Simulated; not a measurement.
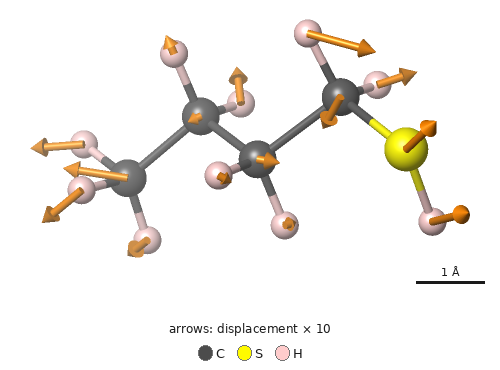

This is a relaxation of C4H10S (coarse preliminary run). The starting structure is drawn; orange arrows show the displacements, 10 times their true length. The two geometries are superimposed by the best rigid fit.

A ball-and-stick model, seen at a tilt.

The start comes from a force field.

Theory: RKS PBE-D4/def2-SVP.

The input:
```yaml
crystal:
  periodic: [false, false, false]
  atoms:
    - {symbol: C, position_ang: [-2.114600, -0.018800, 0.159200]}
    - {symbol: C, position_ang: [-0.846000, 0.008200, -0.606500]}
    - {symbol: C, position_ang: [0.316500, 0.105500, 0.335700]}
    - {symbol: C, position_ang: [1.741300, 0.098400, -0.423300]}
    - {symbol: S, position_ang: [3.078500, 0.197000, 0.701800]}
    - {symbol: H, position_ang: [-2.230500, -0.804400, 0.837100]}
    - {symbol: H, position_ang: [-2.973400, -0.039000, -0.550500]}
    - {symbol: H, position_ang: [-2.237300, 0.967300, 0.716600]}
    - {symbol: H, position_ang: [-0.771400, -0.893300, -1.153600]}
    - {symbol: H, position_ang: [-0.818600, 0.851800, -1.287000]}
    - {symbol: H, position_ang: [0.302500, -0.737000, 1.074200]}
    - {symbol: H, position_ang: [0.287000, 1.034600, 0.955000]}
    - {symbol: H, position_ang: [1.667800, 0.957700, -1.131500]}
    - {symbol: H, position_ang: [1.739500, -0.824400, -0.981100]}
    - {symbol: H, position_ang: [2.836700, -0.954200, 1.383200]}
basis:
  gaussian: {orbitals: def2-SVP}
hamiltonian: {xc: pbe, dispersion: d4}
relax: {f_tol: 0.03, max_steps: 200}
```

**What did the optimiser do to the structure, and how much energy did it gain?**

After 4 geometry steps the energy has fallen by 0.516 eV. The largest force component goes from 3.4 to 0.0097 eV/Å. H15 moves most after the best rigid fit: 0.12 Å. Largest moves by element: H 0.12 Å, C 0.10 Å, S 0.09 Å. Near-neighbour distances that change, for instance: C3–C4 1.614 → 1.528 Å, C4–S5 1.750 → 1.836 Å, C1–H6 1.044 → 1.110 Å, C2–H9 1.057 → 1.113 Å. Bond angles that change, for instance: S5–C4–H13 114.5° → 104.0°, C3–C4–H13 103.7° → 110.7°, C2–C1–H6 116.4° → 111.3°.

Run time: a run of the calculation behind this (15 atoms in its input) took 9 s (wall time) on 4 threads of Arm Neoverse V1. Command: `dft run in.yaml --threads 4 --pin off --events-out ev --progress --plain --max-ram 10444MiB`. The host was shared with other jobs. The program was a development build.
